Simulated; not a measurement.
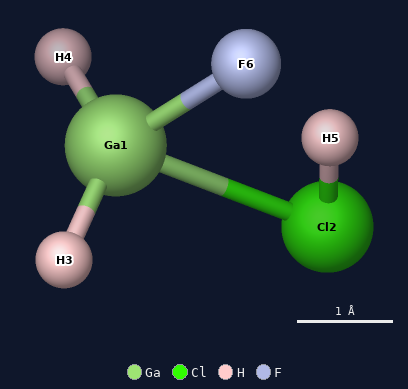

Fig. 1: The structure as given in the input (ball-and-stick view, seen at a tilt; atoms are numbered from 1 in the order of the input). Sticks mark near contacts.

## Molecular dynamics, with input and output: GaH$_{3}$ClF (part 1 of 3)

- system: GaH$_{3}$ClF
- method: RKS PBE0-D4/def2-mTZVP

It belongs to a series of runs on one base structure; here: dynamics from the highest image of the converged band. Figures and captions count atoms from 1; the log counts them from 0 in places.

Input
```yaml
crystal:
  periodic: [false, false, false]
  atoms:
    - { symbol: Ga, position_ang: [-0.573009, -0.544443, -0.078069] }
    - { symbol: Cl, position_ang: [1.160404, 1.122488, -0.982954] }
    - { symbol: H, position_ang: [0.045324, -1.933864, -0.392339] }
    - { symbol: H, position_ang: [-1.938289, 0.149491, -0.336888] }
    - { symbol: H, position_ang: [1.030605, 0.973193, 0.39283] }
    - { symbol: F, position_ang: [0.275066, 0.233135, 1.39732] }
basis:
  gaussian: { orbitals: def2-mTZVP }
hamiltonian:
  xc: pbe0
  dispersion: d4
md:
  timestep: 0.5
  n_steps: 200
  ensemble: nve
  temperature: 300.0
  initial_velocities: maxwell_boltzmann
  seed: 6712
```

Run as:
```bash
dft run input.yaml --threads 2 --pin off --max-ram 3072MiB --backend cpu --events-out ev --progress --plain --runs-dir out
```

Log
```
Engine: dft, aarch64-unknown-linux-gnu
Functional definition: PBE0
  parameter a = 0.25
  parameter kappa = 0.804
  parameter beta = 0.06672455060314922
  exchange = (1 - a)*pbe_x(kappa = kappa, mu = beta*pi^2/3) + a*exact_x
  correlation = pbe_c(beta = beta)
833 factors; integrals over basis functions are off by at most 4.9e-4 eV
mean field evaluation 1: about -67652.8191 eV, gradient 4.1e1 eV
mean field evaluation 2: about -67648.1248 eV, gradient 7.2e1 eV
mean field evaluation 4: about -67654.9761 eV, gradient 2.6e0 eV
mean field evaluation 8: about -67654.9913 eV, gradient 1.1e-1 eV
mean field evaluation 16: about -67654.9913 eV, gradient 1.5e-5 eV
mean field -67654.99133901 eV, -2486.2750735083 hartree, gradient 1.5e-5 eV, S^2 0.000000; 0 other end points of the search recorded, 0 dependent functions left out
the calculation of the forces begins
reference -67654.99136579 eV, -2486.2750744925 hartree; 30, 30 occupied and 56, 56 virtual orbitals, 833 factors
md step     0: t =     0.00 fs  T =   300.0 K  F+E_penalty+E_count = -67655.08057573 eV  E_kin = 0.155112 eV  conserved = -67654.92546373 eV  (25 SCF iters)
these checks for a lower state are left out or cut short: starts, cluster_reference, orbital_swaps, neighbouring_geometries, increment
833 factors; integrals over basis functions are off by at most 5.0e-4 eV
mean field -67654.98970445 eV, -2486.2750134395 hartree, gradient 1.1e-5 eV, S^2 0.000000; 0 other end points of the search recorded, 0 dependent functions left out
the calculation of the forces begins
reference -67654.98973121 eV, -2486.2750144230 hartree; 30, 30 occupied and 56, 56 virtual orbitals, 833 factors
md step     1: t =     0.50 fs  T =   297.0 K  F+E_penalty+E_count = -67655.07899810 eV  E_kin = 0.153535 eV  conserved = -67654.92546278 eV  (24 SCF iters)
[... from here on the SCF iterations and repeated set-up lines of each step are left out, up to the last step ...]
md step     2: t =     1.00 fs  T =   288.2 K  F+E_penalty+E_count = -67655.07443870 eV  E_kin = 0.149002 eV  conserved = -67654.92543627 eV  (24 SCF iters)
md step     3: t =     1.50 fs  T =   274.6 K  F+E_penalty+E_count = -67655.06736142 eV  E_kin = 0.141976 eV  conserved = -67654.92538553 eV  (24 SCF iters)
md step     4: t =     2.00 fs  T =   257.8 K  F+E_penalty+E_count = -67655.05860468 eV  E_kin = 0.133287 eV  conserved = -67654.92531737 eV  (24 SCF iters)
md step     5: t =     2.50 fs  T =   239.9 K  F+E_penalty+E_count = -67655.04927002 eV  E_kin = 0.124026 eV  conserved = -67654.92524371 eV  (24 SCF iters)
md step     6: t =     3.00 fs  T =   223.1 K  F+E_penalty+E_count = -67655.04053428 eV  E_kin = 0.115355 eV  conserved = -67654.92517940 eV  (23 SCF iters)
md step     7: t =     3.50 fs  T =   209.4 K  F+E_penalty+E_count = -67655.03341939 eV  E_kin = 0.108281 eV  conserved = -67654.92513834 eV  (23 SCF iters)
md step     8: t =     4.00 fs  T =   200.1 K  F+E_penalty+E_count = -67655.02857682 eV  E_kin = 0.103447 eV  conserved = -67654.92512960 eV  (23 SCF iters)
md step     9: t =     4.50 fs  T =   195.3 K  F+E_penalty+E_count = -67655.02614810 eV  E_kin = 0.100993 eV  conserved = -67654.92515472 eV  (23 SCF iters)
md step    10: t =     5.00 fs  T =   194.4 K  F+E_penalty+E_count = -67655.02574377 eV  E_kin = 0.100537 eV  conserved = -67654.92520665 eV  (23 SCF iters)
md step    11: t =     5.50 fs  T =   195.9 K  F+E_penalty+E_count = -67655.02654954 eV  E_kin = 0.101277 eV  conserved = -67654.92527256 eV  (23 SCF iters)
md step    12: t =     6.00 fs  T =   197.6 K  F+E_penalty+E_count = -67655.02752432 eV  E_kin = 0.102187 eV  conserved = -67654.92533739 eV  (23 SCF iters)
md step    13: t =     6.50 fs  T =   197.7 K  F+E_penalty+E_count = -67655.02763249 eV  E_kin = 0.102245 eV  conserved = -67654.92538799 eV  (23 SCF iters)
md step    14: t =     7.00 fs  T =   194.6 K  F+E_penalty+E_count = -67655.02604950 eV  E_kin = 0.100633 eV  conserved = -67654.92541610 eV  (23 SCF iters)
md step    15: t =     7.50 fs  T =   187.4 K  F+E_penalty+E_count = -67655.02229680 eV  E_kin = 0.096878 eV  conserved = -67654.92541873 eV  (23 SCF iters)
md step    16: t =     8.00 fs  T =   175.8 K  F+E_penalty+E_count = -67655.01629254 eV  E_kin = 0.090895 eV  conserved = -67654.92539800 eV  (23 SCF iters)
md step    17: t =     8.50 fs  T =   160.5 K  F+E_penalty+E_count = -67655.00832489 eV  E_kin = 0.082966 eV  conserved = -67654.92535935 eV  (23 SCF iters)
md step    18: t =     9.00 fs  T =   142.5 K  F+E_penalty+E_count = -67654.99897149 eV  E_kin = 0.073662 eV  conserved = -67654.92530978 eV  (23 SCF iters)
md step    19: t =     9.50 fs  T =   123.3 K  F+E_penalty+E_count = -67654.98899196 eV  E_kin = 0.063736 eV  conserved = -67654.92525641 eV  (23 SCF iters)
md step    20: t =    10.00 fs  T =   104.5 K  F+E_penalty+E_count = -67654.97921541 eV  E_kin = 0.054010 eV  conserved = -67654.92520560 eV  (23 SCF iters)
md step    21: t =    10.50 fs  T =    87.6 K  F+E_penalty+E_count = -67654.97043876 eV  E_kin = 0.045276 eV  conserved = -67654.92516240 eV  (26 SCF iters)
md step    22: t =    11.00 fs  T =    73.9 K  F+E_penalty+E_count = -67654.96334401 eV  E_kin = 0.038213 eV  conserved = -67654.92513051 eV  (24 SCF iters)
md step    23: t =    11.50 fs  T =    64.5 K  F+E_penalty+E_count = -67654.95843684 eV  E_kin = 0.033325 eV  conserved = -67654.92511232 eV  (24 SCF iters)
md step    24: t =    12.00 fs  T =    59.8 K  F+E_penalty+E_count = -67654.95600635 eV  E_kin = 0.030897 eV  conserved = -67654.92510905 eV  (23 SCF iters)
md step    25: t =    12.50 fs  T =    59.9 K  F+E_penalty+E_count = -67654.95610410 eV  E_kin = 0.030983 eV  conserved = -67654.92512087 eV  (23 SCF iters)
md step    26: t =    13.00 fs  T =    64.6 K  F+E_penalty+E_count = -67654.95854095 eV  E_kin = 0.033394 eV  conserved = -67654.92514695 eV  (23 SCF iters)
md step    27: t =    13.50 fs  T =    72.9 K  F+E_penalty+E_count = -67654.96290149 eV  E_kin = 0.037716 eV  conserved = -67654.92518536 eV  (23 SCF iters)
md step    28: t =    14.00 fs  T =    83.8 K  F+E_penalty+E_count = -67654.96857699 eV  E_kin = 0.043344 eV  conserved = -67654.92523293 eV  (23 SCF iters)
md step    29: t =    14.50 fs  T =    95.8 K  F+E_penalty+E_count = -67654.97481861 eV  E_kin = 0.049534 eV  conserved = -67654.92528509 eV  (23 SCF iters)
md step    30: t =    15.00 fs  T =   107.3 K  F+E_penalty+E_count = -67654.98081218 eV  E_kin = 0.055476 eV  conserved = -67654.92533603 eV  (23 SCF iters)
md step    31: t =    15.50 fs  T =   116.8 K  F+E_penalty+E_count = -67654.98577356 eV  E_kin = 0.060395 eV  conserved = -67654.92537873 eV  (23 SCF iters)
md step    32: t =    16.00 fs  T =   123.1 K  F+E_penalty+E_count = -67654.98905952 eV  E_kin = 0.063654 eV  conserved = -67654.92540588 eV  (23 SCF iters)
md step    33: t =    16.50 fs  T =   125.5 K  F+E_penalty+E_count = -67654.99028154 eV  E_kin = 0.064870 eV  conserved = -67654.92541106 eV  (23 SCF iters)
md step    34: t =    17.00 fs  T =   123.8 K  F+E_penalty+E_count = -67654.98940257 eV  E_kin = 0.064012 eV  conserved = -67654.92539049 eV  (23 SCF iters)
md step    35: t =    17.50 fs  T =   118.8 K  F+E_penalty+E_count = -67654.98679055 eV  E_kin = 0.061445 eV  conserved = -67654.92534505 eV  (23 SCF iters)
md step    36: t =    18.00 fs  T =   112.0 K  F+E_penalty+E_count = -67654.98320063 eV  E_kin = 0.057920 eV  conserved = -67654.92528082 eV  (23 SCF iters)
md step    37: t =    18.50 fs  T =   105.3 K  F+E_penalty+E_count = -67654.97967144 eV  E_kin = 0.054462 eV  conserved = -67654.92520971 eV  (23 SCF iters)
md step    38: t =    19.00 fs  T =   100.9 K  F+E_penalty+E_count = -67654.97733696 eV  E_kin = 0.052190 eV  conserved = -67654.92514708 eV  (23 SCF iters)
md step    39: t =    19.50 fs  T =   100.7 K  F+E_penalty+E_count = -67654.97718815 eV  E_kin = 0.052080 eV  conserved = -67654.92510793 eV  (24 SCF iters)
md step    40: t =    20.00 fs  T =   105.9 K  F+E_penalty+E_count = -67654.97984193 eV  E_kin = 0.054739 eV  conserved = -67654.92510253 eV  (24 SCF iters)
md step    41: t =    20.50 fs  T =   116.5 K  F+E_penalty+E_count = -67654.98538339 eV  E_kin = 0.060250 eV  conserved = -67654.92513316 eV  (23 SCF iters)
md step    42: t =    21.00 fs  T =   131.8 K  F+E_penalty+E_count = -67654.99333056 eV  E_kin = 0.068137 eV  conserved = -67654.92519340 eV  (23 SCF iters)
md step    43: t =    21.50 fs  T =   149.8 K  F+E_penalty+E_count = -67655.00273322 eV  E_kin = 0.077463 eV  conserved = -67654.92527004 eV  (23 SCF iters)
md step    44: t =    22.00 fs  T =   168.3 K  F+E_penalty+E_count = -67655.01237532 eV  E_kin = 0.087028 eV  conserved = -67654.92534731 eV  (26 SCF iters)
md step    45: t =    22.50 fs  T =   184.9 K  F+E_penalty+E_count = -67655.02101992 eV  E_kin = 0.095609 eV  conserved = -67654.92541088 eV  (23 SCF iters)
md step    46: t =    23.00 fs  T =   197.6 K  F+E_penalty+E_count = -67655.02763314 eV  E_kin = 0.102182 eV  conserved = -67654.92545117 eV  (23 SCF iters)
md step    47: t =    23.50 fs  T =   205.2 K  F+E_penalty+E_count = -67655.03153867 eV  E_kin = 0.106074 eV  conserved = -67654.92546429 eV  (23 SCF iters)
md step    48: t =    24.00 fs  T =   207.0 K  F+E_penalty+E_count = -67655.03248462 eV  E_kin = 0.107033 eV  conserved = -67654.92545154 eV  (23 SCF iters)
md step    49: t =    24.50 fs  T =   203.5 K  F+E_penalty+E_count = -67655.03062903 eV  E_kin = 0.105211 eV  conserved = -67654.92541796 eV  (23 SCF iters)
md step    50: t =    25.00 fs  T =   195.5 K  F+E_penalty+E_count = -67655.02646609 eV  E_kin = 0.101096 eV  conserved = -67654.92537040 eV  (23 SCF iters)
md step    51: t =    25.50 fs  T =   184.5 K  F+E_penalty+E_count = -67655.02072056 eV  E_kin = 0.095404 eV  conserved = -67654.92531621 eV  (23 SCF iters)
md step    52: t =    26.00 fs  T =   172.1 K  F+E_penalty+E_count = -67655.01423263 eV  E_kin = 0.088971 eV  conserved = -67654.92526207 eV  (23 SCF iters)
md step    53: t =    26.50 fs  T =   159.8 K  F+E_penalty+E_count = -67655.00785016 eV  E_kin = 0.082636 eV  conserved = -67654.92521367 eV  (24 SCF iters)
md step    54: t =    27.00 fs  T =   149.2 K  F+E_penalty+E_count = -67655.00233638 eV  E_kin = 0.077161 eV  conserved = -67654.92517541 eV  (23 SCF iters)
md step    55: t =    27.50 fs  T =   141.5 K  F+E_penalty+E_count = -67654.99829748 eV  E_kin = 0.073147 eV  conserved = -67654.92515040 eV  (23 SCF iters)
md step    56: t =    28.00 fs  T =   137.3 K  F+E_penalty+E_count = -67654.99613068 eV  E_kin = 0.070990 eV  conserved = -67654.92514048 eV  (24 SCF iters)
md step    57: t =    28.50 fs  T =   137.0 K  F+E_penalty+E_count = -67654.99599276 eV  E_kin = 0.070846 eV  conserved = -67654.92514634 eV  (23 SCF iters)
md step    58: t =    29.00 fs  T =   140.5 K  F+E_penalty+E_count = -67654.99778880 eV  E_kin = 0.072621 eV  conserved = -67654.92516755 eV  (23 SCF iters)
md step    59: t =    29.50 fs  T =   147.0 K  F+E_penalty+E_count = -67655.00118106 eV  E_kin = 0.075979 eV  conserved = -67654.92520200 eV  (23 SCF iters)
md step    60: t =    30.00 fs  T =   155.4 K  F+E_penalty+E_count = -67655.00562035 eV  E_kin = 0.080374 eV  conserved = -67654.92524677 eV  (23 SCF iters)
md step    61: t =    30.50 fs  T =   164.6 K  F+E_penalty+E_count = -67655.01039770 eV  E_kin = 0.085100 eV  conserved = -67654.92529740 eV  (23 SCF iters)
md step    62: t =    31.00 fs  T =   172.8 K  F+E_penalty+E_count = -67655.01471819 eV  E_kin = 0.089370 eV  conserved = -67654.92534794 eV  (23 SCF iters)
md step    63: t =    31.50 fs  T =   178.7 K  F+E_penalty+E_count = -67655.01779476 eV  E_kin = 0.092403 eV  conserved = -67654.92539176 eV  (23 SCF iters)
md step    64: t =    32.00 fs  T =   180.9 K  F+E_penalty+E_count = -67655.01895519 eV  E_kin = 0.093533 eV  conserved = -67654.92542176 eV  (23 SCF iters)
md step    65: t =    32.50 fs  T =   178.6 K  F+E_penalty+E_count = -67655.01775332 eV  E_kin = 0.092322 eV  conserved = -67654.92543142 eV  (23 SCF iters)
md step    66: t =    33.00 fs  T =   171.5 K  F+E_penalty+E_count = -67655.01406822 eV  E_kin = 0.088652 eV  conserved = -67654.92541651 eV  (23 SCF iters)
md step    67: t =    33.50 fs  T =   160.1 K  F+E_penalty+E_count = -67655.00816863 eV  E_kin = 0.082793 eV  conserved = -67654.92537612 eV  (26 SCF iters)
md step    68: t =    34.00 fs  T =   145.8 K  F+E_penalty+E_count = -67655.00072055 eV  E_kin = 0.075406 eV  conserved = -67654.92531433 eV  (23 SCF iters)
md step    69: t =    34.50 fs  T =   130.5 K  F+E_penalty+E_count = -67654.99271827 eV  E_kin = 0.067478 eV  conserved = -67654.92524050 eV  (23 SCF iters)
md step    70: t =    35.00 fs  T =   116.4 K  F+E_penalty+E_count = -67654.98533523 eV  E_kin = 0.060167 eV  conserved = -67654.92516808 eV  (23 SCF iters)
md step    71: t =    35.50 fs  T =   105.6 K  F+E_penalty+E_count = -67654.97971358 eV  E_kin = 0.054602 eV  conserved = -67654.92511185 eV  (23 SCF iters)
md step    72: t =    36.00 fs  T =    99.9 K  F+E_penalty+E_count = -67654.97673579 eV  E_kin = 0.051652 eV  conserved = -67654.92508409 eV  (23 SCF iters)
md step    73: t =    36.50 fs  T =   100.1 K  F+E_penalty+E_count = -67654.97683636 eV  E_kin = 0.051745 eV  conserved = -67654.92509100 eV  (23 SCF iters)
md step    74: t =    37.00 fs  T =   105.9 K  F+E_penalty+E_count = -67654.97990726 eV  E_kin = 0.054776 eV  conserved = -67654.92513079 eV  (23 SCF iters)
md step    75: t =    37.50 fs  T =   116.3 K  F+E_penalty+E_count = -67654.98532565 eV  E_kin = 0.060131 eV  conserved = -67654.92519425 eV  (23 SCF iters)
md step    76: t =    38.00 fs  T =   129.2 K  F+E_penalty+E_count = -67654.99209470 eV  E_kin = 0.066827 eV  conserved = -67654.92526773 eV  (23 SCF iters)
md step    77: t =    38.50 fs  T =   142.6 K  F+E_penalty+E_count = -67654.99905445 eV  E_kin = 0.073718 eV  conserved = -67654.92533671 eV  (23 SCF iters)
md step    78: t =    39.00 fs  T =   154.2 K  F+E_penalty+E_count = -67655.00510557 eV  E_kin = 0.079716 eV  conserved = -67654.92538967 eV  (23 SCF iters)
md step    79: t =    39.50 fs  T =   162.4 K  F+E_penalty+E_count = -67655.00939140 eV  E_kin = 0.083972 eV  conserved = -67654.92541981 eV  (23 SCF iters)
md step    80: t =    40.00 fs  T =   166.3 K  F+E_penalty+E_count = -67655.01140798 eV  E_kin = 0.085983 eV  conserved = -67654.92542544 eV  (23 SCF iters)
md step    81: t =    40.50 fs  T =   165.6 K  F+E_penalty+E_count = -67655.01103517 eV  E_kin = 0.085626 eV  conserved = -67654.92540924 eV  (23 SCF iters)
md step    82: t =    41.00 fs  T =   160.8 K  F+E_penalty+E_count = -67655.00850097 eV  E_kin = 0.083125 eV  conserved = -67654.92537641 eV  (23 SCF iters)
md step    83: t =    41.50 fs  T =   152.7 K  F+E_penalty+E_count = -67655.00430288 eV  E_kin = 0.078970 eV  conserved = -67654.92533333 eV  (23 SCF iters)
md step    84: t =    42.00 fs  T =   142.8 K  F+E_penalty+E_count = -67654.99910896 eV  E_kin = 0.073823 eV  conserved = -67654.92528643 eV  (23 SCF iters)
md step    85: t =    42.50 fs  T =   132.3 K  F+E_penalty+E_count = -67654.99365673 eV  E_kin = 0.068416 eV  conserved = -67654.92524107 eV  (23 SCF iters)
md step    86: t =    43.00 fs  T =   122.7 K  F+E_penalty+E_count = -67654.98866358 eV  E_kin = 0.063462 eV  conserved = -67654.92520201 eV  (23 SCF iters)
md step    87: t =    43.50 fs  T =   115.2 K  F+E_penalty+E_count = -67654.98475174 eV  E_kin = 0.059579 eV  conserved = -67654.92517259 eV  (23 SCF iters)
md step    88: t =    44.00 fs  T =   110.7 K  F+E_penalty+E_count = -67654.98239210 eV  E_kin = 0.057237 eV  conserved = -67654.92515515 eV  (23 SCF iters)
md step    89: t =    44.50 fs  T =   109.7 K  F+E_penalty+E_count = -67654.98186471 eV  E_kin = 0.056714 eV  conserved = -67654.92515110 eV  (23 SCF iters)
md step    90: t =    45.00 fs  T =   112.3 K  F+E_penalty+E_count = -67654.98323540 eV  E_kin = 0.058074 eV  conserved = -67654.92516091 eV  (26 SCF iters)
md step    91: t =    45.50 fs  T =   118.3 K  F+E_penalty+E_count = -67654.98634790 eV  E_kin = 0.061164 eV  conserved = -67654.92518416 eV  (24 SCF iters)
md step    92: t =    46.00 fs  T =   126.9 K  F+E_penalty+E_count = -67654.99083210 eV  E_kin = 0.065613 eV  conserved = -67654.92521938 eV  (24 SCF iters)
md step    93: t =    46.50 fs  T =   137.1 K  F+E_penalty+E_count = -67654.99612985 eV  E_kin = 0.070866 eV  conserved = -67654.92526378 eV  (23 SCF iters)
```

Time and hardware: the PBE0-D4/def2-mTZVP dynamics run behind this (6 atoms in its input) took 5.7 min of wall time on 2 threads of Arm Neoverse V1, with a peak memory of 0.17 GiB. The host was shared, so the time is rough. The program was a development build.
